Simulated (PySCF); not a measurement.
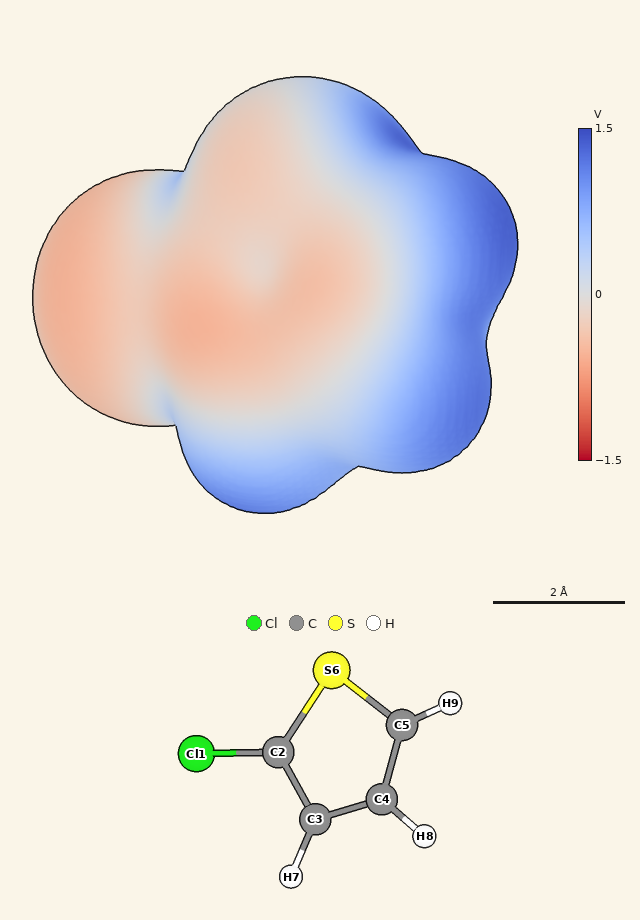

The picture shows: C4H3ClS. The electrostatic potential painted on the density surface at 0.002 e/bohr³, seen at a tilt; the colour scale runs from red (negative) to blue (positive). The bare structure is drawn below in the same view.

Geometry: GFN2-xTB, MD frame at 250 fs, 400 K.

These are results of PySCF, PBE0/pcSseg-1, SCF density, gas phase, non-relativistic, not measurements.

```yaml
atoms:
  - { symbol: Cl, position_ang: [2.7547, -0.0332, 0.8160] }
  - { symbol: C, position_ang: [1.2134, 0.3188, 0.0606] }
  - { symbol: C, position_ang: [0.4043, -0.6544, -0.5287] }
  - { symbol: C, position_ang: [-0.7982, -0.0806, -0.9622] }
  - { symbol: C, position_ang: [-1.0003, 1.1578, -0.5290] }
  - { symbol: S, position_ang: [0.4046, 1.8082, 0.2507] }
  - { symbol: H, position_ang: [0.7293, -1.6505, -0.7556] }
  - { symbol: H, position_ang: [-1.6624, -0.5235, -1.5063] }
  - { symbol: H, position_ang: [-1.8430, 1.6714, -0.7157] }
```

Describe the electrostatic potential map.

The most negative region (about −0.5 V) lies over Cl1, C2 and C3, the most positive (about +1.3 V) over S6 and H9. Cl1 shows a σ-hole: about +0.6 V at the tip opposite its bond, against about −0.4 V on its flanks.

Run time: the PBE0/pcSseg-1 NMR shielding run behind this (9 atoms in its input) took 37 s (wall time) on one thread (processor not recorded).
